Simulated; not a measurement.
Geometry relaxation of WH5ClO4F2 (part 1 of 2)

- system: WH5ClO4F2
- method: RKS PBE/def2-SVP

The input holds or restrains some coordinates. It belongs to a series of runs on one base structure; here: pulled along the bonds that form and break, towards end A. Figures and captions count atoms from 1; the log counts them from 0 in places.

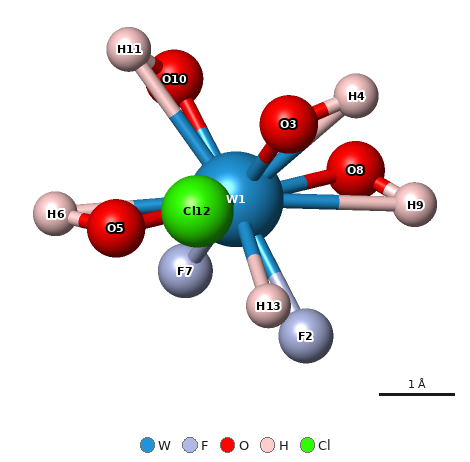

**Figure 1.** The input geometry (ball-and-stick view, seen at a tilt; atoms are numbered from 1 in the order of the input). Sticks mark near contacts. Bond lengths as drawn: Cl–W 2.69 Å, F–W 1.85 to 2.20 Å, H–O 1.01 Å, H–W 2.40 to 2.47 Å and O–W 1.94 Å.

The input
```yaml
crystal:
  periodic: [false, false, false]
  atoms:
    - { symbol: W, position_ang: [0.0, 0.0, 0.0] }
    - { symbol: F, position_ang: [0.0, 0.0, 2.2] }
    - { symbol: O, position_ang: [1.94, 0.0, 0.0] }
    - { symbol: H, position_ang: [2.2771, -0.9519, -0.0197] }
    - { symbol: O, position_ang: [0.0, 1.94, 0.0] }
    - { symbol: H, position_ang: [-0.6343, 2.2771, -0.71] }
    - { symbol: F, position_ang: [-1.85, 0.0, 0.0] }
    - { symbol: O, position_ang: [0.0, -1.94, 0.0] }
    - { symbol: H, position_ang: [0.3816, -2.2771, 0.8723] }
    - { symbol: O, position_ang: [0.0, 0.0, -1.94] }
    - { symbol: H, position_ang: [0.5278, 0.7924, -2.2771] }
    - { symbol: Cl, position_ang: [1.7678, 1.8416, 0.8482] }
    - { symbol: H, position_ang: [0.8742, 0.9107, 2.0396] }
basis:
  gaussian: { orbitals: def2-SVP }
hamiltonian:
  xc: pbe
relax:
  f_tol: 0.15
  max_steps: 25
  restrain:
    - { distance: [0, 11], at: 3.59, k: 30.0 }
    - { distance: [12, 1], at: 2.12, k: 30.0 }
    - { distance: [0, 1], at: 1.85, k: 30.0 }
    - { distance: [12, 11], at: 1.37, k: 30.0 }
```

Launched with:
```bash
dft run input.yaml --threads 4 --pin off --max-ram 5120MiB --backend cpu --events-out ev --progress --plain --runs-dir out
```

What the program printed
```
The last accepted step is kept in [file] (removed where the run ends without a failure and the disk answers)
Engine: dft, aarch64-unknown-linux-gnu
Functional definition: PBE
  parameter kappa = 0.804
  parameter beta = 0.06672455060314922
  exchange = pbe_x(kappa = kappa, mu = beta*pi^2/3)
  correlation = pbe_c(beta = beta)
1660 factors; their error is unknown
mean field evaluation 1: about -27990.9665 eV, gradient 1.2e2 eV
mean field evaluation 2: about -27638.6427 eV, gradient 3.8e2 eV
mean field evaluation 4: about -27938.4545 eV, gradient 1.6e2 eV
mean field evaluation 8: about -28018.6168 eV, gradient 1.9e1 eV
mean field evaluation 16: about -28019.7026 eV, gradient 6.7e-2 eV
mean field evaluation 32: about -28003.3689 eV, gradient 6.3e1 eV
mean field -28019.62572924 eV, -1029.7022531649 hartree, gradient 4.8e-5 eV, S^2 0.000000; 4 other end points of the search recorded, 0 dependent functions left out
the calculation of the forces begins
reference -28019.62580400 eV, -1029.7022559124 hartree; 43, 43 occupied and 116, 116 virtual orbitals, 1660 factors
relax step   1: F+E_penalty+E_count = -28019.62572924 eV  Δ(F+E_penalty+E_count) = +0.000e0 eV  max|allowed force component| = 7.504e0 eV/Å  E_restraint = 26.99908933 eV  max|allowed force component, restraints' pulls added| = 2.422e1 eV/Å  Δτ_max = 0.0000 Å  (167 SCF iters, accepted)
  distance W 0 - Cl 11 = 2.6900 Å
  distance H 12 - F 1 = 1.2725 Å
  distance W 0 - F 1 = 2.2000 Å
  distance H 12 - Cl 11 = 1.7563 Å
these checks for a lower state are left out or cut short: starts, cluster_reference, orbital_swaps, neighbouring_geometries, increment
1660 factors; their error is unknown
mean field evaluation 64: about -28020.3157 eV, gradient 1.3e2 eV
mean field -28021.49408436 eV, -1029.7709139492 hartree, gradient 1.4e-5 eV, S^2 0.000000; 0 other end points of the search recorded, 0 dependent functions left out
[... from here on the field's lines of each further geometry are left out, up to the last ...]
relax step   2: F+E_penalty+E_count = -28021.49408436 eV  Δ(F+E_penalty+E_count) = -1.868e0 eV  max|allowed force component| = 6.057e0 eV/Å  E_restraint = 13.32566705 eV  max|allowed force component, restraints' pulls added| = 1.852e1 eV/Å  Δτ_max = 0.1949 Å  (57 SCF iters, accepted)
relax step   3: F+E_penalty+E_count = -28023.06129883 eV  Δ(F+E_penalty+E_count) = -1.567e0 eV  max|allowed force component| = 4.697e0 eV/Å  E_restraint = 4.28807636 eV  max|allowed force component, restraints' pulls added| = 1.017e1 eV/Å  Δτ_max = 0.1949 Å  (55 SCF iters, accepted)
relax step   4: F+E_penalty+E_count = -28024.45389520 eV  Δ(F+E_penalty+E_count) = -1.393e0 eV  max|allowed force component| = 4.208e0 eV/Å  E_restraint = 0.67662116 eV  max|allowed force component, restraints' pulls added| = 4.517e0 eV/Å  Δτ_max = 0.1949 Å  (46 SCF iters, accepted)
relax step   5: F+E_penalty+E_count = -28025.39542560 eV  Δ(F+E_penalty+E_count) = -9.415e-1 eV  max|allowed force component| = 1.463e0 eV/Å  E_restraint = 0.03713406 eV  max|allowed force component, restraints' pulls added| = 1.210e0 eV/Å  Δτ_max = 0.1948 Å  (39 SCF iters, accepted)
relax step   6: F+E_penalty+E_count = -28025.86556917 eV  Δ(F+E_penalty+E_count) = -4.701e-1 eV  max|allowed force component| = 1.528e0 eV/Å  E_restraint = 0.07702181 eV  max|allowed force component, restraints' pulls added| = 7.527e-1 eV/Å  Δτ_max = 0.1948 Å  (39 SCF iters, accepted)
relax step   7: F+E_penalty+E_count = -28026.01315513 eV  Δ(F+E_penalty+E_count) = -1.476e-1 eV  max|allowed force component| = 1.565e0 eV/Å  E_restraint = 0.06728847 eV  max|allowed force component, restraints' pulls added| = 1.195e0 eV/Å  Δτ_max = 0.1911 Å  (39 SCF iters, accepted)
relax step   8: F+E_penalty+E_count = -28026.09733696 eV  Δ(F+E_penalty+E_count) = -8.418e-2 eV  max|allowed force component| = 1.550e0 eV/Å  E_restraint = 0.05395479 eV  max|allowed force component, restraints' pulls added| = 1.550e0 eV/Å  Δτ_max = 0.1954 Å  (38 SCF iters, accepted)
relax step   9: F+E_penalty+E_count = -28026.20910918 eV  Δ(F+E_penalty+E_count) = -1.118e-1 eV  max|allowed force component| = 1.442e0 eV/Å  E_restraint = 0.04655655 eV  max|allowed force component, restraints' pulls added| = 4.177e-1 eV/Å  Δτ_max = 0.2000 Å  (37 SCF iters, accepted)
relax step  10: F+E_penalty+E_count = -28026.27080266 eV  Δ(F+E_penalty+E_count) = -6.169e-2 eV  max|allowed force component| = 1.534e0 eV/Å  E_restraint = 0.04705714 eV  max|allowed force component, restraints' pulls added| = 2.649e-1 eV/Å  Δτ_max = 0.2000 Å  (37 SCF iters, accepted)
relax step  11: F+E_penalty+E_count = -28026.30110568 eV  Δ(F+E_penalty+E_count) = -3.030e-2 eV  max|allowed force component| = 1.539e0 eV/Å  E_restraint = 0.04495649 eV  max|allowed force component, restraints' pulls added| = 4.049e-1 eV/Å  Δτ_max = 0.2000 Å  (38 SCF iters, accepted)
relax step  12: F+E_penalty+E_count = -28026.30963807 eV  Δ(F+E_penalty+E_count) = -8.532e-3 eV  max|allowed force component| = 1.497e0 eV/Å  E_restraint = 0.04335177 eV  max|allowed force component, restraints' pulls added| = 1.000e0 eV/Å  Δτ_max = 0.1934 Å  (37 SCF iters, accepted)
relax step  13: F+E_penalty+E_count = -28026.40271118 eV  Δ(F+E_penalty+E_count) = -9.307e-2 eV  max|allowed force component| = 1.088e0 eV/Å  E_restraint = 0.04869212 eV  max|allowed force component, restraints' pulls added| = 5.237e-1 eV/Å  Δτ_max = 0.1999 Å  (37 SCF iters, accepted)
relax step  14: F+E_penalty+E_count = -28026.44891100 eV  Δ(F+E_penalty+E_count) = -4.620e-2 eV  max|allowed force component| = 1.462e0 eV/Å  E_restraint = 0.04795313 eV  max|allowed force component, restraints' pulls added| = 9.220e-1 eV/Å  Δτ_max = 0.1946 Å  (37 SCF iters, accepted)
relax step  15: F+E_penalty+E_count = -28026.47953078 eV  Δ(F+E_penalty+E_count) = -3.062e-2 eV  max|allowed force component| = 1.357e0 eV/Å  E_restraint = 0.04320001 eV  max|allowed force component, restraints' pulls added| = 1.260e0 eV/Å  Δτ_max = 0.1930 Å  (33 SCF iters, accepted)
relax step  16: F+E_penalty+E_count = -28026.51990877 eV  Δ(F+E_penalty+E_count) = -4.038e-2 eV  max|allowed force component| = 1.335e0 eV/Å  E_restraint = 0.04022243 eV  max|allowed force component, restraints' pulls added| = 9.474e-1 eV/Å  Δτ_max = 0.1580 Å  (33 SCF iters, accepted)
relax step  17: F+E_penalty+E_count = -28026.56157661 eV  Δ(F+E_penalty+E_count) = -4.167e-2 eV  max|allowed force component| = 1.380e0 eV/Å  E_restraint = 0.04096445 eV  max|allowed force component, restraints' pulls added| = 5.298e-1 eV/Å  Δτ_max = 0.1641 Å  (32 SCF iters, accepted)
relax step  18: F+E_penalty+E_count = -28026.58679321 eV  Δ(F+E_penalty+E_count) = -2.522e-2 eV  max|allowed force component| = 1.373e0 eV/Å  E_restraint = 0.04107359 eV  max|allowed force component, restraints' pulls added| = 5.302e-1 eV/Å  Δτ_max = 0.2000 Å  (38 SCF iters, accepted)
relax step  19: F+E_penalty+E_count = -28026.60652958 eV  Δ(F+E_penalty+E_count) = -1.974e-2 eV  max|allowed force component| = 1.340e0 eV/Å  E_restraint = 0.04611428 eV  max|allowed force component, restraints' pulls added| = 4.181e-1 eV/Å  Δτ_max = 0.0886 Å  (33 SCF iters, accepted)
relax step  20: F+E_penalty+E_count = -28026.60849034 eV  Δ(F+E_penalty+E_count) = -1.961e-3 eV  max|allowed force component| = 1.353e0 eV/Å  E_restraint = 0.03971982 eV  max|allowed force component, restraints' pulls added| = 6.707e-1 eV/Å  Δτ_max = 0.1778 Å  (32 SCF iters, accepted)
relax step  21: F+E_penalty+E_count = -28026.62960232 eV  Δ(F+E_penalty+E_count) = -2.111e-2 eV  max|allowed force component| = 1.451e0 eV/Å  E_restraint = 0.04580891 eV  max|allowed force component, restraints' pulls added| = 4.569e-1 eV/Å  Δτ_max = 0.0816 Å  (32 SCF iters, accepted)
relax step  22: F+E_penalty+E_count = -28026.63403316 eV  Δ(F+E_penalty+E_count) = -4.431e-3 eV  max|allowed force component| = 1.514e0 eV/Å  E_restraint = 0.04116693 eV  max|allowed force component, restraints' pulls added| = 3.779e-1 eV/Å  Δτ_max = 0.1460 Å  (33 SCF iters, accepted)
relax step  23: F+E_penalty+E_count = -28026.63969620 eV  Δ(F+E_penalty+E_count) = -5.663e-3 eV  max|allowed force component| = 1.370e0 eV/Å  E_restraint = 0.04969884 eV  max|allowed force component, restraints' pulls added| = 2.831e-1 eV/Å  Δτ_max = 0.1254 Å  (33 SCF iters, rejected (line search))
the calculation of the forces begins
reference -28026.65106952 eV, -1029.9604296583 hartree; 43, 43 occupied and 116, 116 virtual orbitals, 1660 factors
relax step  24: F+E_penalty+E_count = -28026.65099782 eV  Δ(F+E_penalty+E_count) = -1.696e-2 eV  max|allowed force component| = 1.535e0 eV/Å  E_restraint = 0.04793205 eV  max|allowed force component, restraints' pulls added| = 7.860e-2 eV/Å  Δτ_max = 0.0608 Å  (33 SCF iters, accepted)
  distance W 0 - Cl 11 = 3.6158 Å
  distance H 12 - F 1 = 2.1135 Å
  distance W 0 - F 1 = 1.8880 Å
  distance H 12 - Cl 11 = 1.3376 Å
1660 factors; their error is unknown
mean field evaluation 256: about -28026.6509 eV, gradient 2.0e-1 eV
```

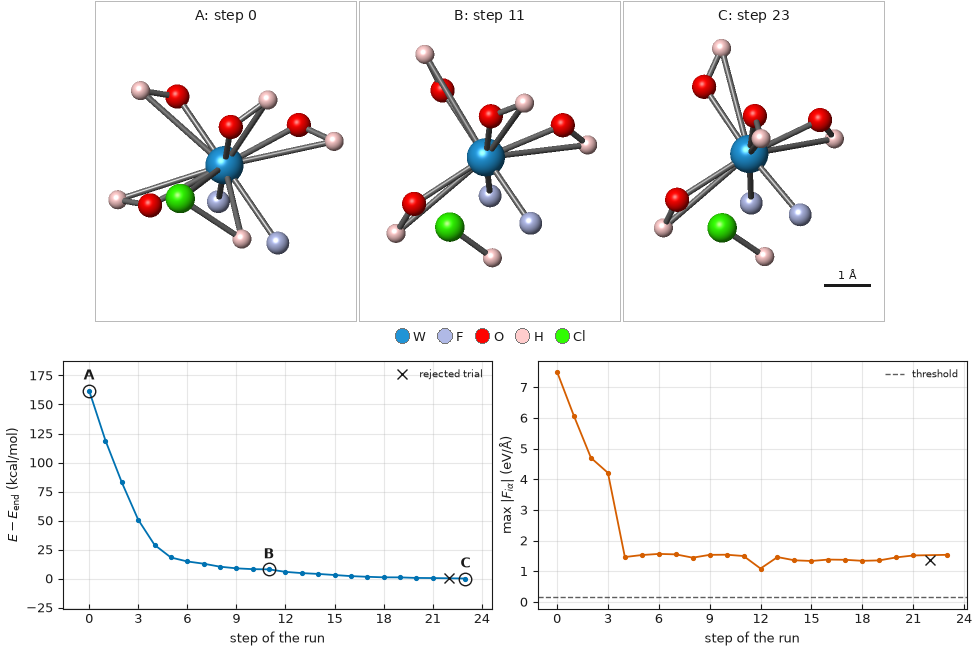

**Figure 2.** Frames of the restrained relaxation (ball-and-stick view, seen at a tilt) above the curves, on which the letters mark them (the first geometry is step 0 here and step 1 in the log).

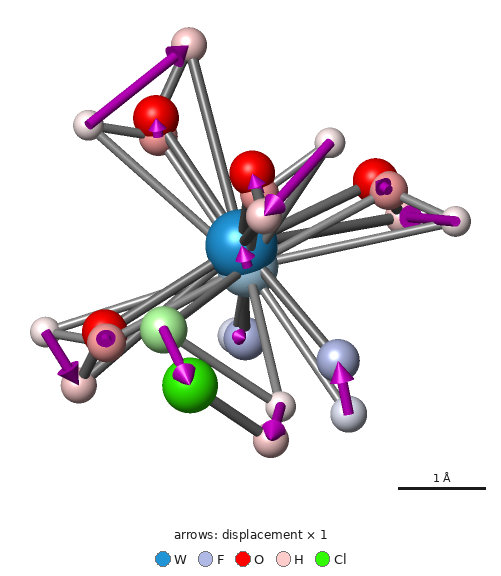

**Figure 3.** Start (faint) and end (solid) with the displacements as pink arrows, at true length (ball-and-stick view, seen at a tilt). The two geometries are laid on each other by the best rigid fit. The atom that moves furthest after the best rigid fit is H11 (1.71 Å). By element the largest moves are H 1.71 Å, Cl 1.13 Å, F 0.64 Å, W 0.27 Å, O 0.26 Å. Distances before and after: W1–H13 2.399 → 3.355 Å, W1–Cl12 2.690 → 3.616 Å, Cl12–H13 1.756 → 1.338 Å, W1–F2 2.200 → 1.888 Å. New bonds form: Cl12–H13 (1.76 → 1.34 Å). Bonds break: W1–Cl12 (2.69 → 3.62 Å). Among the angles that change: W1–O10–H11 109.5° → 125.4°, W1–O3–H4 109.5° → 123.2°, W1–H11–O10 47.8° → 36.7°. Over 23 geometry steps the energy falls by 162.0 kcal/mol. Largest force component: 7.5 eV/Å at the start, 1.5 eV/Å at the end. The line search rejected the trial step at point 22 (counted from 0) and went back. (Atoms are counted from 1 in the order of the input.)

```
mean field -28026.65099782 eV, -1029.9604270235 hartree, gradient 1.4e-5 eV, S^2 0.000000; 1 other end points of the search recorded, 0 dependent functions left out
the calculation of the forces begins
reference -28026.65106952 eV, -1029.9604296583 hartree; 43, 43 occupied and 116, 116 virtual orbitals, 1660 factors
Total energy: -28026.65106952 eV, -1029.9604296583 hartree
Atom 0 at     0.184362    -0.029653    -0.187553 Å, force    -0.629909    -0.397637    -1.534947 eV/Å
Atom 1 at     0.412017    -0.153840     1.682508 Å, force     0.223652     0.066141     1.199331 eV/Å
Atom 2 at     2.063531     0.008327    -0.285628 Å, force     0.042548     0.016906    -0.012816 eV/Å
Atom 3 at     2.633272     0.371863     0.429719 Å, force    -0.007822     0.009524    -0.000950 eV/Å
Atom 4 at    -0.197684     1.823051    -0.158285 Å, force     0.019856    -0.000935    -0.009225 eV/Å
Atom 5 at    -1.114034     2.139571    -0.034131 Å, force     0.015607     0.000632    -0.005304 eV/Å
Atom 6 at    -1.722822    -0.078127     0.214135 Å, force     0.005005    -0.015642     0.000850 eV/Å
Atom 7 at    -0.087245    -1.923400    -0.202397 Å, force    -0.027112     0.021205     0.011324 eV/Å
Atom 8 at    -0.971514    -2.257582     0.046078 Å, force     0.036380     0.001154    -0.017399 eV/Å
Atom 9 at     0.066592    -0.061893    -2.087618 Å, force     0.009762    -0.078601    -0.036321 eV/Å
Atom 10 at     0.174409    -0.853945    -2.647897 Å, force    -0.035678     0.064802     0.061570 eV/Å
Atom 11 at     2.323880     2.166290     1.729220 Å, force    -0.139700    -0.083421     1.002784 eV/Å
Atom 12 at     1.519436     1.442137     2.515149 Å, force     0.487410     0.395873    -0.658896 eV/Å
Dipole moment:    -0.077438    -0.097376     0.000852 e Å
```

Trajectory as extended XYZ (Å, eV, eV/Å), 17 of the 24 frames kept, from step=1 to step=24
```
13
Properties=species:S:1:pos:R:3:forces:R:3 step=1 energy=-28019.62573
W     0.0000    0.0000    0.0000    1.6808  -0.3814  -1.1873
F     0.0000    0.0000    2.2000    1.3193   1.1679  -0.9282
O     1.9400    0.0000    0.0000    1.3331  -6.7024  -2.0492
H     2.2771   -0.9519   -0.0197   -0.0499   0.4336  -0.5993
O     0.0000    1.9400    0.0000   -6.8027   1.5007  -4.0599
H    -0.6343    2.2771   -0.7100   -0.3188   0.0970   0.2387
F    -1.8500    0.0000    0.0000   -1.4934  -0.0025   0.2155
O     0.0000   -1.9400    0.0000    0.8692   0.1785   1.8244
H     0.3816   -2.2771    0.8723   -0.7150  -0.0969  -1.0458
O     0.0000    0.0000   -1.9400    0.3672   1.3263   0.5102
H     0.5278    0.7924   -2.2771   -0.5590  -1.1831   0.1734
Cl    1.7678    1.8416    0.8482    4.5595   3.7809   7.5039
H     0.8742    0.9107    2.0396   -0.1902  -0.1186  -0.5964
13
Properties=species:S:1:pos:R:3:forces:R:3 step=2 energy=-28021.49408
W    -0.0662   -0.0817    0.0061    3.9296   2.8317  -1.2279
F    -0.0653   -0.0702    2.1315    0.5840   0.3710  -1.5896
O     1.9345   -0.0305   -0.0045   -1.0924  -3.7892  -1.0560
H     2.2799   -0.9585   -0.0270    0.1239   0.1212  -0.3516
O    -0.0266    1.9338   -0.0148   -3.9306  -0.9597  -2.1454
H    -0.6434    2.2803   -0.7139   -0.2617  -0.0048   0.1058
F    -1.8780   -0.0024    0.0017   -2.5323  -0.1822   0.0036
O     0.0029   -1.9529    0.0093    0.5162  -0.9441   1.2440
H     0.3781   -2.2808    0.8699   -0.4949  -0.4174  -0.4835
O    -0.0014    0.0056   -1.9349   -0.0893   0.7555   0.7110
H     0.5255    0.7856   -2.2752   -0.4153  -0.9622   0.2192
Cl    1.8630    1.9414    0.9860    2.3855   1.7399   6.0569
H     0.9814    1.0231    1.9791    1.2772   1.4403  -1.4866
```

Cost: the PBE/def2-SVP relaxation behind this (13 atoms in its input) took 78 s on 4 threads of Arm Neoverse V1, with a peak memory of 0.28 GiB. The host was shared, and the program was a development build.
